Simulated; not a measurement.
# Geometry relaxation, with input and output: Ca₂TiN₂ (part 1 of 2)

- system: Ca₂TiN₂ (P4/mmm, 5 atoms in the cell)
- method: DFT PBE, scalar-relativistic, plane waves, PAW, no spin polarisation

The structure was made by a generator, so it may or may not be a known phase. Figures and captions count atoms from 1; the log counts them from 0 in places.

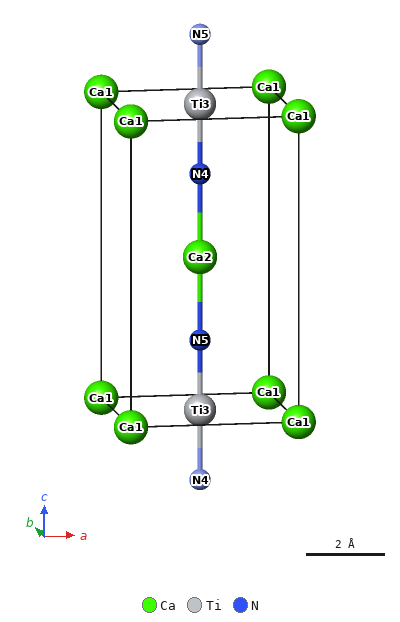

*The starting structure (ball-and-stick view of the cell of the calculation, seen slightly off an axis; neighbours outside the cell are drawn fainter; atoms are numbered from 1 in the order of the input).*

### Input file
```yaml
crystal:
  lattice:
    - [4.380820594, 0.0, 0.0]
    - [0.0, 4.380820594, 0.0]
    - [0.0, 0.0, 7.9905822098]
  atoms:
    - { symbol: Ca, position: [0.0, 0.0, 0.0] }
    - { symbol: Ca, position: [0.5, 0.5, 0.5] }
    - { symbol: Ti, position: [0.5, 0.5, 0.0] }
    - { symbol: "N", position: [0.5, 0.5, 0.7719230747] }
    - { symbol: "N", position: [0.5, 0.5, 0.2280769253] }
basis:
  ecutwfc: 420
kpoints:
  mp_grid: { grid: [8, 8, 6] }
hamiltonian:
  xc: pbe
scf:
  occupations: { method: gaussian, width: 0.1 }
output:
  forces: true
  stress: true
  eigenvalues: true
  write_density: true
  write_potential: true
  elf: true
  volumetric_format: npy
relax:
  adjacent_minimum: "off"
  f_tol: 0.01
  max_steps: 80
  cell: { stress_tol: 0.05 }
```

Run as:
```bash
dft run input.yaml --threads 1 --pin off --max-ram 2560MiB --backend cpu --events-out ev --progress --plain --runs-dir out
```

### Output
```
Engine: dft, x86_64-unknown-linux-gnu
Pseudopotentials: kind: paw
Pseudopotential: Ca, paw, valence charge 10, recommended cutoff 420 eV (normal), Ca.paw
Pseudopotential: Ti, paw, valence charge 12, recommended cutoff 420 eV (normal), Ti.paw
Pseudopotential: N, paw, valence charge 5, recommended cutoff 420 eV (normal), N.paw
Functional definition: PBE
  parameter kappa = 0.804
  parameter beta = 0.06672455060314922
  exchange = pbe_x(kappa = kappa, mu = beta*pi^2/3)
  correlation = pbe_c(beta = beta)
Crystal: 5 atoms, lattice volume = 153.352 Å³
Basis set: ecut = 420 eV, 3043 PW (Γ), exchange–correlation on 60×60×108 points (8 copies of the dense FFT grid, shifted against one another)
Bands: 26, of which v1, the nominal top of the filled ones, is band 21 counted from 1 (20 counted from 0)
Symmetry: 16 space group operations
Space group: P4/mmm (ITA 123), of the structure as read, at distance tolerance 5.4e-5 Å
k-points: 60 of 384
Non-local potential: Ca, projectors of the file, l = 0: 3, l = 1: 2, l = 2: 2
Non-local potential: Ti, projectors of the file, l = 0: 3, l = 1: 2, l = 2: 3, l = 3: 1
Non-local potential: N, projectors of the file, l = 0: 2, l = 1: 2, l = 2: 1
PAW form: soft (Blöchl's): semilocal exchange-correlation on the pseudo side does not see the compensation charge
PAW one-centre angular grid: Ca, 110 points (default); XC on 64 Gauss nodes
PAW one-centre angular grid: Ti, 590 points (default); XC on 64 Gauss nodes
PAW one-centre angular grid: N, 110 points (default); XC on 64 Gauss nodes
Initial density: superposition of atomic densities (neutral atoms: chi_scale 0, normalization atom), corrected by the library's trained network
Initial wavefunctions: pseudopotential atomic-orbital guess
Functional: x = pbe(κ = 0.804, μ = 0.2195149727645171), c = pbe(β = 0.06672455060314922)
SCF iter   1: F=—  HF=-6899.359860 eV  |F-HF|=—  |Δ(HF+E_count)|=         —  Δρ=1.51e-2  dr2=8.20e-1  ethr=1.77e-3  ⟨swp⟩=8.0  Hψ=8771  notcnv=0
preconditioner: auto → LDOS  [metal: Δε(μ)=0.002 eV  Ē_g=5.326 eV  σ=0.100 eV  W_gap=0.01  n_scr=36 (ndim 8)  ℏωp=12.7 eV  f_vac=0.192  D(μ)=3.98/eV (n_scr^D=28)  β→1.0]
SCF iter   2: F=—  HF=-6899.313248 eV  |F-HF|=—  |Δ(HF+E_count)|=   4.66e-2  Δρ=1.17e-2  dr2=3.89e-1  ethr=1.77e-3  ⟨swp⟩=3.0  Hψ=2820  notcnv=0  defer=24
SCF iter   3: F=—  HF=-6899.300572 eV  |F-HF|=—  |Δ(HF+E_count)|=   1.27e-2  Δρ=3.38e-3  dr2=3.04e-2  ethr=9.27e-4  ⟨swp⟩=2.1  Hψ=2238  notcnv=0  defer=24
SCF iter   4: F=—  HF=-6899.298691 eV  |F-HF|=—  |Δ(HF+E_count)|=   1.88e-3  Δρ=5.62e-4  dr2=7.74e-4  ethr=7.23e-5  ⟨swp⟩=2.0  Hψ=1963  notcnv=0  defer=24
SCF iter   5: F=—  HF=-6899.298662 eV  |F-HF|=—  |Δ(HF+E_count)|=   2.86e-5  Δρ=2.56e-4  dr2=2.56e-4  ethr=1.84e-6  ⟨swp⟩=2.0  Hψ=2094  notcnv=0  defer=24
SCF iter   6: F=—  HF=-6899.298654 eV  |F-HF|=—  |Δ(HF+E_count)|=   8.71e-6  Δρ=9.61e-5  dr2=2.18e-5  ethr=6.09e-7  ⟨swp⟩=2.0  Hψ=1845  notcnv=0  defer=24
SCF iter   7: F=—  HF=-6899.298440 eV  |F-HF|=—  |Δ(HF+E_count)|=   2.13e-4  Δρ=3.28e-5  dr2=2.09e-6  ethr=5.19e-8  ⟨swp⟩=2.0  Hψ=2160  notcnv=0  defer=24
SCF iter   8: F=-6899.298440 eV  HF=-6899.298440 eV  |F-HF|=2.21e-8  |Δ(HF+E_count)|=   5.54e-8  Δρ=4.63e-6  dr2=3.17e-8  ethr=2.38e-10  ⟨swp⟩=11.3  Hψ=11894  notcnv=0
SCF 1 converged in 8 iterations: F = -6899.298440 eV  dr2 = 3.17e-8
  greatest PAW one-centre occupation: 0.999 electrons in one spin orbital (limit 2), on the Ti atom at site 2 (counted from 0), in its partial waves of l = 0
relax step   1: F+E_penalty+E_count = -6899.29844048 eV  Δ(F+E_penalty+E_count) = +0.000e0 eV  max|allowed force component| = 5.955e-2 eV/Å  Δτ_max = 0.0000 Å  P = +0.760 GPa  Ω = 153.352 Å³  (8 SCF iters, dr2 threshold 1.00e-7 eV, accepted)
Crystal: 5 atoms, lattice volume = 156.704 Å³
Basis set: ecut = 420 eV, 3067 PW (Γ), exchange–correlation on 60×60×108 points (8 copies of the dense FFT grid, shifted against one another)
Initial density: handed on by an earlier stage of this run
Initial wavefunctions: those handed on with the density
iter 1 solved again at ethr=1.89e-5 eV; its pass at ethr=3.10e-3 eV (dr2=7.94e-3 eV) is discarded
SCF iter   1: F=—  HF=-6899.306100 eV  |F-HF|=—  |Δ(HF+E_count)|=         —  Δρ=1.26e-3  dr2=6.97e-3  ethr=1.89e-5  ⟨swp⟩=2.0  Hψ=9548  notcnv=0
preconditioner: auto → LDOS  [metal: Δε(μ)=0.028 eV  Ē_g=5.217 eV  σ=0.100 eV  W_gap=0.16  n_scr=36 (ndim 8)  ℏωp=12.6 eV  f_vac=0.222  D(μ)=4.87/eV (n_scr^D=38)  β→1.0]
SCF iter   2: F=—  HF=-6899.305099 eV  |F-HF|=—  |Δ(HF+E_count)|=   1.00e-3  Δρ=3.79e-4  dr2=5.12e-4  ethr=1.66e-5  ⟨swp⟩=2.5  Hψ=2330  notcnv=0
SCF iter   3: F=—  HF=-6899.305204 eV  |F-HF|=—  |Δ(HF+E_count)|=   1.06e-4  Δρ=2.78e-4  dr2=2.60e-4  ethr=1.22e-6  ⟨swp⟩=2.0  Hψ=2495  notcnv=0
SCF iter   4: F=—  HF=-6899.304922 eV  |F-HF|=—  |Δ(HF+E_count)|=   2.82e-4  Δρ=7.44e-5  dr2=9.51e-6  ethr=6.20e-7  ⟨swp⟩=2.1  Hψ=2044  notcnv=0
SCF iter   5: F=—  HF=-6899.304924 eV  |F-HF|=—  |Δ(HF+E_count)|=   2.33e-6  Δρ=3.06e-5  dr2=2.39e-6  ethr=2.26e-8  ⟨swp⟩=2.0  Hψ=1993  notcnv=0
SCF iter   6: F=-6899.304924 eV  HF=-6899.304924 eV  |F-HF|=2.42e-7  |Δ(HF+E_count)|=   1.72e-7  Δρ=1.28e-5  dr2=3.44e-7  ethr=1.19e-9  ⟨swp⟩=8.3  Hψ=11008  notcnv=0
SCF 2 converged in 6 iterations: F = -6899.304924 eV  dr2 = 3.44e-7
relax step   2: F+E_penalty+E_count = -6899.30492398 eV  Δ(F+E_penalty+E_count) = -6.483e-3 eV  max|allowed force component| = 3.751e-2 eV/Å  Δτ_max = 0.0064 Å  P = +0.194 GPa  Ω = 156.704 Å³  energy of the carried Pulay correction = -2.430e-3 eV  (6 SCF iters, dr2 threshold 5.00e-7 eV, accepted)
Crystal: 5 atoms, lattice volume = 158.029 Å³
Basis set: ecut = 420 eV, 3115 PW (Γ), exchange–correlation on 60×60×108 points (8 copies of the dense FFT grid, shifted against one another)
iter 1 solved again at ethr=4.87e-6 eV; its pass at ethr=3.10e-3 eV (dr2=2.05e-3 eV) is discarded
SCF iter   1: F=—  HF=-6899.305073 eV  |F-HF|=—  |Δ(HF+E_count)|=         —  Δρ=5.93e-4  dr2=1.70e-3  ethr=4.87e-6  ⟨swp⟩=2.6  Hψ=9030  notcnv=0
preconditioner: auto → LDOS  [metal: Δε(μ)=0.019 eV  Ē_g=5.207 eV  σ=0.100 eV  W_gap=0.10  n_scr=36 (ndim 8)  ℏωp=12.5 eV  f_vac=0.220  D(μ)=4.84/eV (n_scr^D=38)  β→1.0]
SCF iter   2: F=—  HF=-6899.304932 eV  |F-HF|=—  |Δ(HF+E_count)|=   1.41e-4  Δρ=2.72e-4  dr2=1.44e-4  ethr=4.05e-6  ⟨swp⟩=2.0  Hψ=1941  notcnv=0
SCF iter   3: F=—  HF=-6899.304677 eV  |F-HF|=—  |Δ(HF+E_count)|=   2.54e-4  Δρ=1.88e-4  dr2=1.15e-4  ethr=3.43e-7  ⟨swp⟩=2.1  Hψ=2190  notcnv=0
SCF iter   4: F=—  HF=-6899.304671 eV  |F-HF|=—  |Δ(HF+E_count)|=   6.68e-6  Δρ=3.05e-5  dr2=4.47e-6  ethr=2.73e-7  ⟨swp⟩=2.0  Hψ=1754  notcnv=0
SCF iter   5: F=—  HF=-6899.304670 eV  |F-HF|=—  |Δ(HF+E_count)|=   1.84e-7  Δρ=1.22e-5  dr2=2.64e-7  ethr=1.06e-8  ⟨swp⟩=2.0  Hψ=2088  notcnv=0
SCF iter   6: F=-6899.304670 eV  HF=-6899.304670 eV  |F-HF|=4.71e-9  |Δ(HF+E_count)|=   4.15e-8  Δρ=3.53e-6  dr2=2.29e-8  ethr=5.33e-10  ⟨swp⟩=9.8  Hψ=10696  notcnv=0
SCF 3 converged in 6 iterations: F = -6899.304670 eV  dr2 = 2.29e-8
relax step   3: F+E_penalty+E_count = -6899.30467042 eV  Δ(F+E_penalty+E_count) = +2.536e-4 eV  max|allowed force component| = 5.845e-3 eV/Å  Δτ_max = 0.0003 Å  P = +0.007 GPa  Ω = 158.029 Å³  energy of the carried Pulay correction = -3.376e-3 eV  (6 SCF iters, dr2 threshold 2.24e-7 eV, accepted)
Initial wavefunctions: pseudopotential atomic-orbital guess (no wavefunctions were taken with the density)
iter 1 solved again at ethr=1.93e-6 eV; its pass at ethr=3.10e-3 eV (dr2=8.12e-4 eV) is discarded
SCF iter   1: F=—  HF=-6899.308460 eV  |F-HF|=—  |Δ(HF+E_count)|=         —  Δρ=1.25e-4  dr2=8.31e-6  ethr=1.93e-6  ⟨swp⟩=2.8  Hψ=12115  notcnv=0
preconditioner: auto → LDOS  [metal: Δε(μ)=0.013 eV  Ē_g=5.203 eV  σ=0.100 eV  W_gap=0.07  n_scr=36 (ndim 8)  ℏωp=12.5 eV  f_vac=0.218  D(μ)=4.87/eV (n_scr^D=38)  β→1.0]
SCF iter   2: F=—  HF=-6899.308597 eV  |F-HF|=—  |Δ(HF+E_count)|=   1.37e-4  Δρ=6.32e-5  dr2=8.32e-6  ethr=1.98e-8  ⟨swp⟩=2.0  Hψ=2577  notcnv=0
SCF iter   3: F=—  HF=-6899.308595 eV  |F-HF|=—  |Δ(HF+E_count)|=   2.19e-6  Δρ=1.39e-5  dr2=2.62e-7  ethr=1.98e-8  ⟨swp⟩=2.0  Hψ=1803  notcnv=0
SCF iter   4: F=—  HF=-6899.308597 eV  |F-HF|=—  |Δ(HF+E_count)|=   2.57e-6  Δρ=8.59e-6  dr2=1.58e-7  ethr=6.23e-10  ⟨swp⟩=2.0  Hψ=1813  notcnv=0
SCF iter   5: F=—  HF=-6899.308597 eV  |F-HF|=—  |Δ(HF+E_count)|=   1.73e-8  Δρ=1.81e-6  dr2=8.34e-9  ethr=3.77e-10  ⟨swp⟩=2.0  Hψ=1915  notcnv=0
SCF iter   6: F=—  HF=-6899.308597 eV  |F-HF|=—  |Δ(HF+E_count)|=  2.99e-10  Δρ=3.32e-7  dr2=2.74e-10  ethr=1.99e-11  ⟨swp⟩=2.0  Hψ=1988  notcnv=0
SCF iter   7: F=—  HF=-6899.308597 eV  |F-HF|=—  |Δ(HF+E_count)|=  2.10e-10  Δρ=1.13e-7  dr2=6.59e-11  ethr=1.00e-12  ⟨swp⟩=7.8  Hψ=7829  notcnv=0
SCF iter   8: F=-6899.308597 eV  HF=-6899.308597 eV  |F-HF|=2.73e-12  |Δ(HF+E_count)|=  1.18e-11  Δρ=4.99e-8  dr2=5.05e-12  ethr=1.00e-12  ⟨swp⟩=5.5  Hψ=5948  notcnv=0
SCF 4 converged in 8 iterations: F = -6899.308597 eV  dr2 = 5.05e-12
relax step   4: F+E_penalty+E_count = -6899.30859715 eV  Δ(F+E_penalty+E_count) = -3.927e-3 eV  max|allowed force component| = 5.974e-3 eV/Å  Δτ_max = 0.0000 Å  P = +0.044 GPa  Ω = 158.029 Å³  stress off target by 4.51e-2 GPa  SCF on the basis re-selected at this cell (its energy is not comparable with the rows above)  (8 SCF iters)
```

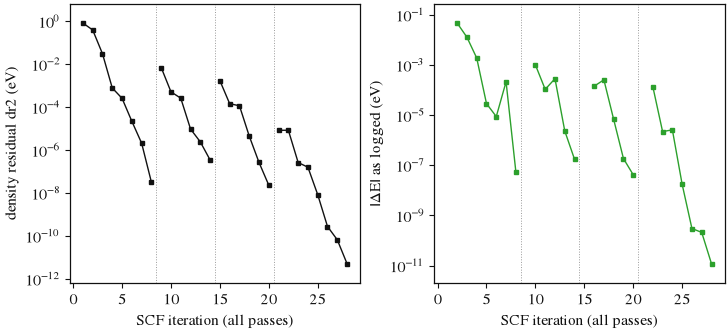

*Convergence of the self-consistent field: density residual dr2 and size of the energy change against the SCF iteration. The dotted lines part the SCF passes of the relaxation: geometry steps, rejected trials and re-solves on a re-selected basis.*

The passes take 8, 6, 6 and 8 iterations.

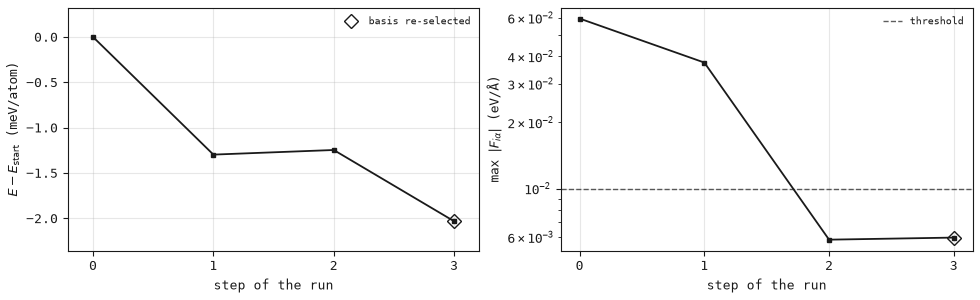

*Progress of the relaxation, step by step (the first geometry is step 0 here and step 1 in the log).*

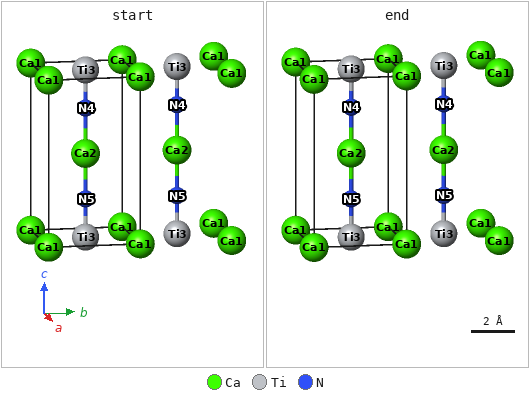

*Before (left) and after (right) the relaxation, at one scale (ball-and-stick view of the cell of the calculation, repeated 1 × 2 × 1, seen slightly off an axis).*

The energy falls by 1.2 meV per atom in 2 geometry steps. The largest force component goes from 0.06 to 0.006 eV/Å. The pressure goes from 0.76 to 0.04 GPa. The largest moves relative to the cell, 0.006 Å, are those of N4 and N5. Ca and Ti stay in place. The drawn cell changes as follows: a = b 4.381 → 4.434 Å (+1.2 %), c 7.991 → 8.038 Å (+0.6 %); the volume changes by +3.0 %. Among the contacts that change: Ca2–N4 2.173 → 2.192 Å, Ti3–N4 1.822 → 1.827 Å. The space group stays P4/mmm (No. 123). A last SCF at the same geometry on a re-selected plane-wave basis shifts the energy by −0.8 meV per atom. (Atoms are counted from 1 in the order of the input.)

The PBE cell relaxation behind this (5 atoms in its input) took 83 s (wall time) on one thread of AMD EPYC (Zen 3), with a peak memory of 0.55 GiB. The host was shared, so the time is rough. The program was a development build.
